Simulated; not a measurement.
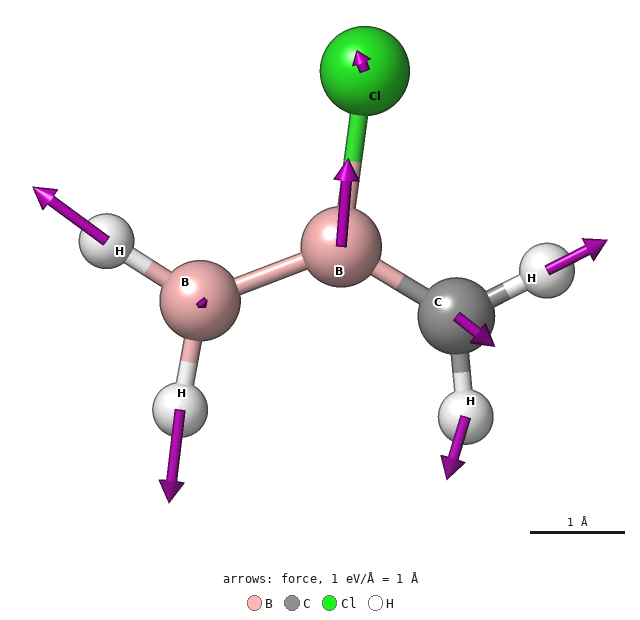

Starting geometry of CH4B2Cl (charge −1) with the computed forces as purple arrows. Style: ball-and-stick. Shown at a tilt.

The run was meant to prepare an end point of a later path (torsion) calculation, from a guessed geometry; whether the relaxed structure still is that end point isn't judged here.

Theory: RKS PBE-D4/def2-SVP.

Input file:
```yaml
crystal:
  periodic: [false, false, false]
  atoms:
    - { symbol: B, position_ang: [-0.32499, 1.37394, -0.21925] }
    - { symbol: B, position_ang: [-0.12481, -0.23291, -0.33098] }
    - { symbol: C, position_ang: [0.48776, -1.12059, 0.63073] }
    - { symbol: Cl, position_ang: [-0.7543, -1.12431, -1.89543] }
    - { symbol: H, position_ang: [-0.82897, 2.08423, -1.03383] }
    - { symbol: H, position_ang: [0.04028, 1.97858, 0.74393] }
    - { symbol: H, position_ang: [0.57371, -2.19234, 0.45811] }
    - { symbol: H, position_ang: [0.91232, -0.83817, 1.59276] }
total_charge: -1
basis:
  gaussian: { orbitals: def2-SVP }
hamiltonian:
  xc: pbe
  dispersion: d4
relax:
  f_tol: 0.015
  max_steps: 40
```

Launched with:
```bash
dft run input.yaml --threads 1 --pin off --max-ram 2048MiB --backend cpu --events-out ev --progress --plain --runs-dir out
```

Is this structure relaxed? If not, where do the atoms go?

Answer. It isn't relaxed: the largest force vector, on H6, is 1.02 eV/Å. The final displacements follow the starting forces only in part (cosine between the two patterns 0.38). The atom that moves furthest after the best rigid fit is H8 (0.18 Å). By element the largest moves are H 0.18 Å, B 0.11 Å, Cl 0.10 Å, C 0.02 Å. Among the contacts that change: B1–B2 1.623 → 1.668 Å, B1–H5 1.192 → 1.238 Å, B2–C3 1.445 → 1.473 Å, C3–H7 1.089 → 1.110 Å. Among the angles between lasting bonds that change: B1–B2–C3 127.9° → 121.1°, B2–C3–H8 126.4° → 120.4°, C3–B2–Cl4 113.5° → 118.2°. The energy falls by 3.05 kcal/mol in 4 accepted moves (5 points after the start). Largest force component: 0.84 eV/Å at the start, 0.015 eV/Å at the end. The line search rejected the trial step at point 4 of the run, counted from 0.

Limits of the set-up: the basis has no diffuse functions, which an anion needs.

Run time: the PBE-D4/def2-SVP relaxation behind this (8 atoms in its input) took 16 s of wall time on one thread of Arm Neoverse V1. The host was shared, so the time is rough. The program was a development build.
